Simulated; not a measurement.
C4Be

Input file:

```
crystal:
  periodic: [false, false, false]
  atoms:
    - {symbol: Be, position_ang: [0.158321, -0.910989, -0.012615]}
    - {symbol: C, position_ang: [-1.543916, -0.477115, -0.009678]}
    - {symbol: C, position_ang: [0.581235, 0.779098, 0.012133]}
    - {symbol: C, position_ang: [1.614412, 0.071594, 0.004066]}
    - {symbol: C, position_ang: [-0.810042, 0.537412, 0.006093]}
basis:
  gaussian: {orbitals: def2-TZVP, initial_orbitals: start.molden}
hamiltonian: {xc: pbe0, dispersion: d4}
scf: {omitted_lower_state_checks: [starts]}
output: {forces: true, orbitals: {seedname: orbitals}}
```

Run with:

```sh
dft run in.yaml --threads 4 --pin off --events-out ev --progress --plain --max-ram 3916MiB
```

Geometry: PBE0-D4/def2-TZVP.

Theory: RKS PBE0-D4/def2-TZVP.

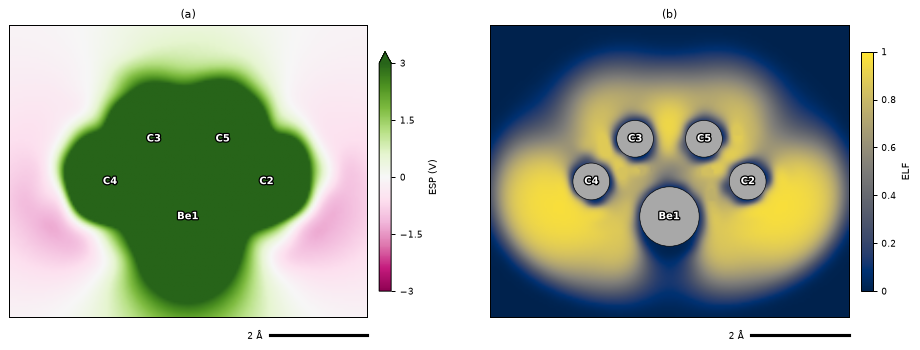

Figure 1. (a) electrostatic potential; (b) electron localisation function on the molecular plane. Grey discs cover the atomic cores in the ELF map.

**Interpret the plot.**

- The plane passes through Be and C nuclei.
- C–C (1.25 Å): the ELF peaks at about 0.85 between the atoms (a multiple bond).
- C–Be (1.74 Å): the ELF peaks at about 0.75 in the valence shell of C, 0.7 Å from its nucleus, and is about 0.65 at the midpoint.
- C–C (1.41 Å): the ELF peaks at about 0.90 between the atoms, as expected for a covalent bond.
- The ELF also peaks beside C4 and C2, away from the bonds: lone-pair regions.
- In this plane, outside the dense part of the molecule, the potential is most negative (−1.3 V) near C2 and C4.

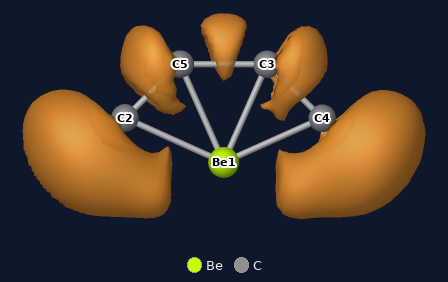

Figure 2. Isosurface of the electron localisation function at 0.8 (orange), seen across its widest extent. Only the valence region is drawn (cores and ρ < 0.01 e/Å³ removed).

**Identify the bonds, lone pairs and shells in this picture.**

The ELF exceeds this value in three regions between bonded C–C atoms (shared pairs) and two lobes on C, pointing away from the bonds (lone pairs).

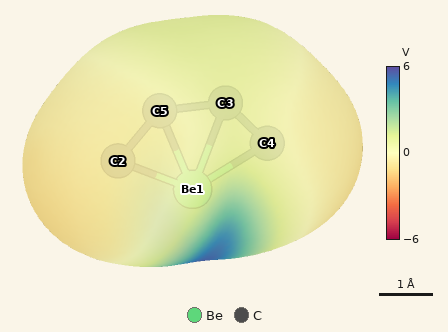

Figure 3. The electrostatic potential painted on the density surface at 0.002 e/bohr³, seen at a tilt; the colour scale runs from red (negative) to blue (positive).

**Which sites attract a positive test charge, and which a negative one?**

A positive charge is drawn to the negative regions and a negative charge to the positive ones. The most negative region (about −1.1 V) lies over C2 and C4, the most positive (about +5.4 V) over Be1.

Time and hardware: the PBE0-D4/def2-TZVP single point behind this (5 atoms in its input) took 1.1 s (wall time) on 4 threads of Arm Neoverse V1. The host was shared with other jobs. The program was a development build.
